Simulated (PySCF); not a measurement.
# C₆H₁₆O₂Si: NMR shifts at several levels of theory

Aim: compute the NMR shifts of C₆H₁₆O₂Si (`CC(C)[Si](O)(O)C(C)C`) at several levels, and see how far they spread and what each costs.

The runs use PySCF 2.14.0, with density-fitted response routines of our own; the level of theory stands in each step. All values are computed, except where a source is named. Atoms are numbered from 0 throughout.

**1. Starting geometry**

25 atoms, charge 0, multiplicity 1; geometry from: GFN2-xTB.

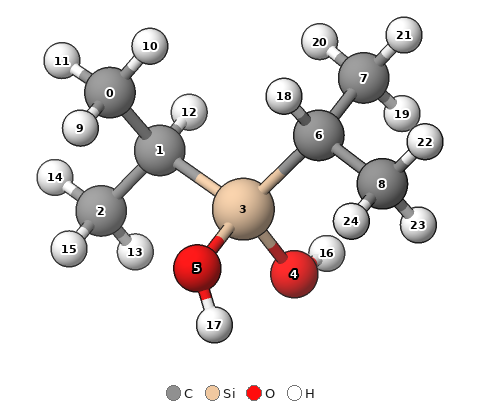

As it starts; carbon grey, silicon light orange, oxygen red, hydrogen white, atoms numbered.

**2. Geometry optimisation at PBE0-D3(BJ)/def2-SVP**

Job settings and geometry (Å):

```
{"job": {"xc": "PBE0", "basis": "def2-SVP", "d3": "d3bj", "grid": 1, "kind": "geom"}, "charge": 0, "multiplicity": 1}
C      1.939300     0.765870     1.529840
C      1.503100    -0.447360     0.710690
C      2.678260    -0.954380    -0.124160
Si     0.002490    -0.046530    -0.404620
O     -0.425440    -1.335520    -1.330430
O      0.460740     1.085530    -1.479970
C     -1.499080     0.574060     0.609780
C     -1.969530    -0.450570     1.642230
C     -2.659800     0.950340    -0.310340
H      2.203820     1.585220     0.866490
H      1.138800     1.101060     2.184430
H      2.805890     0.524630     2.144250
H      1.231980    -1.242460     1.414920
H      2.394220    -1.831800    -0.700250
H      3.520630    -1.217430     0.514780
H      3.001940    -0.182510    -0.817870
H     -0.738980    -2.132200    -0.913410
H      0.243130     0.954250    -2.399550
H     -1.210040     1.478080     1.152990
H     -2.317880    -1.357970     1.151270
H     -1.165230    -0.715760     2.324450
H     -2.794710    -0.049980     2.229670
H     -3.510790     1.306720     0.268780
H     -2.980360     0.089830    -0.894030
H     -2.359460     1.736340    -0.998020
```

Standard output:

```text
step   0  E = -677.39158329  max force = 0.036432
step   1  E = -677.39628317  max force = 0.009329
step   2  E = -677.39660737  max force = 0.002318
step   3  E = -677.39670676  max force = 0.000964
step   4  E = -677.39672742  max force = 0.000912
step   5  E = -677.39674320  max force = 0.000400
step   6  E = -677.39675400  max force = 0.000378
optimisation converged
```

Run time: 2.2 min. Hardware: 8 threads of Intel Xeon at 2.70GHz, shared host.

Along the way:

| step | energy from step 0 (eV) | largest force component (eV/Å) |
| --- | --- | --- |
| 0 | 0.0000 | 1.8734 |
| 1 | -0.1279 | 0.4797 |
| 2 | -0.1367 | 0.1192 |
| 3 | -0.1394 | 0.0496 |
| 4 | -0.1400 | 0.0469 |
| 5 | -0.1404 | 0.0206 |
| 6 | -0.1407 | 0.0194 |

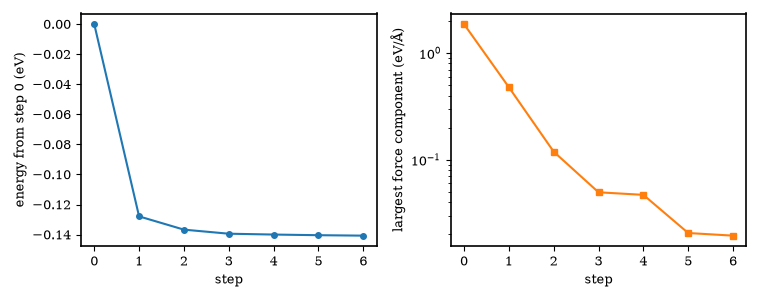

Energy and largest force along the relaxation.

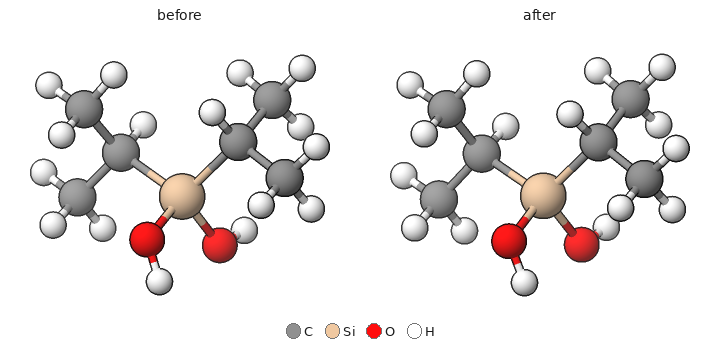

The geometry before (left) and after (right).

Close pairs (by a distance rule), those that changed most:

| bond | before (Å) | after (Å) | change (Å) |
| --- | --- | --- | --- |
| Si3–O5 | 1.627 | 1.667 | +0.040 |
| Si3–O4 | 1.644 | 1.678 | +0.034 |
| C1–Si3 | 1.912 | 1.880 | -0.032 |
| Si3–C6 | 1.915 | 1.884 | -0.031 |
| C0–H9 | 1.087 | 1.102 | +0.015 |
| C7–H19 | 1.089 | 1.104 | +0.015 |
| C2–H15 | 1.087 | 1.102 | +0.015 |
| C8–H23 | 1.088 | 1.103 | +0.015 |

The end geometry stands in the next job.

| at the end point | value |
| --- | --- |
| point group (found at 0.08 Å tolerance) | C1 |
| rotational constants (GHz, main isotopes) | 1.777, 0.992, 0.869 |
| dipole moment (D) | 1.66 |

**3. NMR shieldings: PBE0/pcSseg-1**

Job settings and geometry (Å):

```
{"job": {"kind": "nmr", "xc": "PBE0", "basis": "pcSseg-1", "pop": false}, "charge": 0, "multiplicity": 1}
C      1.891966     0.796371     1.533188
C      1.496489    -0.420991     0.696330
C      2.654824    -0.924001    -0.165467
Si    -0.001501    -0.056934    -0.379926
O     -0.431363    -1.392509    -1.300548
O      0.436771     1.089988    -1.507252
C     -1.479870     0.554062     0.615318
C     -1.911625    -0.457348     1.676696
C     -2.628197     0.933757    -0.318636
H      2.140762     1.654409     0.887689
H      1.086436     1.115227     2.213325
H      2.779349     0.582298     2.152330
H      1.195797    -1.233509     1.386279
H      2.368001    -1.809124    -0.753756
H      3.528458    -1.192164     0.451808
H      2.973174    -0.146745    -0.878346
H     -0.757651    -2.164947    -0.831924
H      0.171251     0.883140    -2.407976
H     -1.134014     1.470489     1.129334
H     -2.239089    -1.406181     1.217076
H     -1.100066    -0.694732     2.382935
H     -2.763434    -0.082364     2.268395
H     -3.492387     1.328403     0.241461
H     -2.975510     0.059440    -0.893660
H     -2.315571     1.701428    -1.042752
```

Method: GIAO PBE0/pcSseg-1 NMR shielding, non-relativistic, gas phase.

Standard output:

```text
coarse grid: 20232 points
cycle   1  E = -677.4178279886  dE =  7.320e-01  |g| = 1.030e+00  |ddm| = 4.238e+00
cycle   2  E = -677.2302732753  dE =  1.876e-01  |g| = 1.449e+00  |ddm| = 2.134e+00
cycle   3  E = -677.6207192541  dE = -3.904e-01  |g| = 1.190e-01  |ddm| = 1.439e+00
cycle   4  E = -677.6233824569  dE = -2.663e-03  |g| = 4.683e-02  |ddm| = 1.383e-01
cycle   5  E = -677.6239163283  dE = -5.339e-04  |g| = 6.092e-03  |ddm| = 4.291e-02
cycle   6  E = -677.6239230263  dE = -6.698e-06  |g| = 2.487e-03  |ddm| = 6.595e-03
final grid: 187544 points
cycle   7  E = -677.6972413045  dE = -4.969e-05  |g| = 1.291e-02  |ddm| = 3.722e-02
cycle   8  E = -677.6972062732  dE =  3.503e-05  |g| = 1.839e-02  |ddm| = 2.586e-02
cycle   9  E = -677.6972786832  dE = -7.241e-05  |g| = 1.438e-03  |ddm| = 1.577e-02
cycle  10  E = -677.6972790829  dE = -3.997e-07  |g| = 2.297e-04  |ddm| = 1.243e-03
cycle  11  E = -677.6972790932  dE = -1.031e-08  |g| = 6.635e-05  |ddm| = 2.549e-04
cycle  12  E = -677.6972790938  dE = -6.166e-10  |g| = 3.594e-05  |ddm| = 7.612e-05
cycle  13  E = -677.6972790941  dE = -2.274e-10  |g| = 4.313e-06  |ddm| = 2.905e-05
converged SCF energy = -677.6972790941

GIAO shielding tensors (ppm)
atom      isotropic    diamagn.    paramagn.     s11        s22        s33       span
  0 C      167.285     248.247     -80.962    153.238    162.843    185.775     32.537
  1 C      169.374     256.961     -87.587    163.636    169.086    175.400     11.764
  2 C      167.760     245.912     -78.152    154.662    162.214    186.405     31.744
  3 Si     344.830     882.712    -537.882    316.547    337.860    380.084     63.537
  4 O      305.085     393.687     -88.603    265.171    300.067    350.016     84.845
  5 O      304.851     391.168     -86.316    264.606    314.510    335.438     70.832
  6 C      169.975     257.445     -87.470    164.079    170.277    175.569     11.490
  7 C      167.072     248.921     -81.849    154.592    160.766    185.858     31.266
  8 C      167.750     246.470     -78.720    155.067    161.517    186.667     31.601
  9 H       30.270      31.082      -0.812     26.071     29.056     35.682      9.610
 10 H       30.281      32.175      -1.895     24.720     30.156     35.966     11.246
 11 H       30.306      29.642       0.664     25.803     27.500     37.614     11.810
 12 H       30.844      35.541      -4.697     27.412     29.520     35.599      8.188
 13 H       30.007      30.018      -0.011     24.330     29.290     36.402     12.072
 14 H       30.380      28.789       1.591     25.735     27.676     37.728     11.994
 15 H       30.151      29.825       0.325     25.664     29.199     35.589      9.925
 16 H       30.679      34.635      -3.957     22.429     25.562     44.045     21.616
 17 H       30.170      32.504      -2.334     22.328     24.388     43.793     21.466
 18 H       30.534      35.511      -4.977     27.007     29.160     35.433      8.426
 19 H       30.937      32.152      -1.214     26.944     29.610     36.257      9.314
 20 H       30.268      32.423      -2.155     24.770     30.024     36.011     11.241
 21 H       30.211      29.851       0.359     25.800     27.293     37.539     11.739
 22 H       30.372      28.980       1.391     25.707     27.657     37.751     12.044
 23 H       30.460      30.407       0.053     26.029     29.540     35.812      9.782
 24 H       29.913      30.173      -0.259     24.288     29.088     36.364     12.076
```

It took 56 s on 8 threads of Intel Xeon at 2.70GHz, shared host.

Shifts follow as δ = σ(reference) − σ, with reference shieldings (ppm) from runs at the same level and on the same kind of geometry: 1H TMS 31.27, 13C TMS 184.4, 29Si TMS 352.0, 17O H2O 334.6. The references are single molecules in the gas phase, so shifts against H2O, NH3, PH3, H3PO4 or CFCl3 are not on the usual liquid scales and can be off by tens of ppm. Atoms listed in one row are averaged.

| atoms | environment | σ (ppm) | δ (ppm) | δ scaled to CDCl3 |
| --- | --- | --- | --- | --- |
| C0, C2, C7, C8 | methyl carbon | 167.5 | 16.9 | 15.9 |
| C1, C6 | sp3 CH bonded to Si | 169.7 | 14.7 | 13.8 |
| H9, H10, H11, H13, H14 and 7 more | hydrogen on a methyl carbon | 30.30 | 0.97 | 1.14 |
| H16, H17 | hydrogen on an oxygen bonded to Si | 30.42 | 0.84 | – |
| H12, H18 | hydrogen on an sp3 CH bonded to Si | 30.69 | 0.58 | 0.76 |
| Si3 | silicon bonded to 2 C, 2 O | 344.8 | 7.2 | – |
| O4, O5 | oxygen bonded to Si, H | 305.0 | 29.6 | – |

The scaled column applies a straight-line fit of computed shieldings to shifts measured in CDCl3 (root-mean-square error 0.21 ppm for H, 2.0 ppm for C).

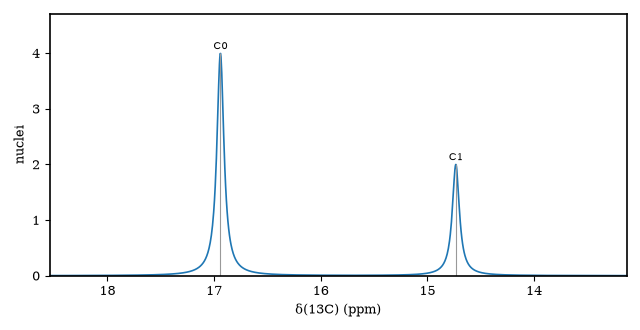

13C lines at the computed shifts, without couplings. Lines are broadened to a width of 0.08 ppm (Lorentzian).

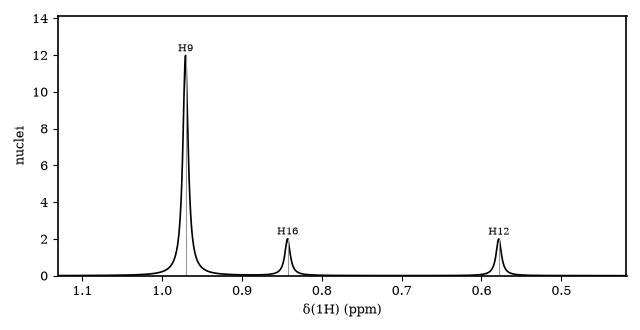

1H lines at the computed shifts, without couplings. Lines are broadened to a width of 0.01 ppm (Lorentzian).

**4. Nuclear shieldings: PBE/pcSseg-1**

Same as in step 3 but for these lines:

```diff
@@ -1,2 +1,2 @@
-{"job": {"kind": "nmr", "xc": "PBE0", "basis": "pcSseg-1", "pop": false}, "charge": 0, "multiplicity": 1}
+{"job": {"kind": "nmr", "xc": "PBE", "basis": "pcSseg-1", "pop": false}, "charge": 0, "multiplicity": 1}
 C      1.891966     0.796371     1.533188
```

Method: GIAO PBE/pcSseg-1 NMR shielding, non-relativistic, gas phase.

Standard output:

```text
coarse grid: 20232 points
cycle   1  E = -677.1761472713  dE =  6.390e-01  |g| = 1.308e+00  |ddm| = 4.336e+00
cycle   2  E = -676.3124526254  dE =  8.637e-01  |g| = 2.420e+00  |ddm| = 3.858e+00
cycle   3  E = -677.5080978419  dE = -1.196e+00  |g| = 2.719e-01  |ddm| = 3.094e+00
cycle   4  E = -677.5220550034  dE = -1.396e-02  |g| = 1.109e-01  |ddm| = 3.557e-01
cycle   5  E = -677.5250061033  dE = -2.951e-03  |g| = 1.809e-02  |ddm| = 1.064e-01
cycle   6  E = -677.5250695483  dE = -6.345e-05  |g| = 8.222e-03  |ddm| = 2.294e-02
cycle   7  E = -677.5250827106  dE = -1.316e-05  |g| = 2.450e-03  |ddm| = 7.859e-03
cycle   8  E = -677.5250836594  dE = -9.488e-07  |g| = 9.961e-04  |ddm| = 2.815e-03
final grid: 187544 points
cycle   9  E = -677.6241599233  dE = -3.942e-05  |g| = 2.112e-02  |ddm| = 5.297e-02
cycle  10  E = -677.6239143744  dE =  2.455e-04  |g| = 3.927e-02  |ddm| = 5.269e-02
cycle  11  E = -677.6242609193  dE = -3.465e-04  |g| = 4.032e-03  |ddm| = 3.685e-02
cycle  12  E = -677.6242640470  dE = -3.128e-06  |g| = 5.170e-04  |ddm| = 3.689e-03
cycle  13  E = -677.6242640986  dE = -5.160e-08  |g| = 1.752e-04  |ddm| = 5.919e-04
cycle  14  E = -677.6242641034  dE = -4.816e-09  |g| = 7.199e-05  |ddm| = 1.919e-04
cycle  15  E = -677.6242641043  dE = -8.954e-10  |g| = 1.544e-05  |ddm| = 6.800e-05
converged SCF energy = -677.6242641043

GIAO shielding tensors (ppm)
atom      isotropic    diamagn.    paramagn.     s11        s22        s33       span
  0 C      162.055     248.039     -85.984    147.342    156.791    182.032     34.691
  1 C      162.135     256.996     -94.861    156.372    161.482    168.550     12.178
  2 C      162.621     245.681     -83.060    148.834    156.428    182.601     33.768
  3 Si     327.956     884.058    -556.103    300.800    324.444    358.623     57.823
  4 O      299.529     392.995     -93.466    258.268    297.536    342.783     84.515
  5 O      298.807     390.193     -91.386    257.264    308.350    330.807     73.544
  6 C      162.890     257.519     -94.629    156.851    163.175    168.643     11.792
  7 C      161.813     248.692     -86.879    148.738    154.571    182.131     33.393
  8 C      162.623     246.247     -83.624    149.293    155.640    182.936     33.643
  9 H       30.192      31.198      -1.007     26.191     29.103     35.280      9.089
 10 H       30.137      32.304      -2.167     24.814     30.075     35.522     10.709
 11 H       30.228      29.397       0.831     25.997     27.506     37.182     11.185
 12 H       30.582      35.509      -4.927     27.352     29.447     34.948      7.596
 13 H       29.883      30.164      -0.282     24.414     29.266     35.968     11.554
 14 H       30.325      28.577       1.748     25.974     27.706     37.295     11.322
 15 H       30.076      29.957       0.119     25.788     29.249     35.191      9.403
 16 H       30.703      34.885      -4.182     22.559     25.846     43.703     21.144
 17 H       30.282      32.700      -2.418     22.735     24.757     43.353     20.618
 18 H       30.294      35.521      -5.227     26.985     29.099     34.799      7.814
 19 H       30.843      32.229      -1.386     27.036     29.652     35.841      8.806
 20 H       30.135      32.566      -2.431     24.877     29.934     35.593     10.716
 21 H       30.140      29.622       0.519     26.003     27.312     37.107     11.104
 22 H       30.328      28.774       1.554     25.949     27.699     37.335     11.387
 23 H       30.379      30.523      -0.144     26.160     29.575     35.402      9.243
 24 H       29.794      30.331      -0.537     24.374     29.066     35.941     11.567
```

It took 40 s on 8 threads of Intel Xeon at 2.70GHz, shared host.

In short: δ C0 17.8, C1 17.5, Si3 6.7, O4 35.5, H9 0.99, H12 0.76 ppm (means over like atoms).

[end of part 1 of 2]
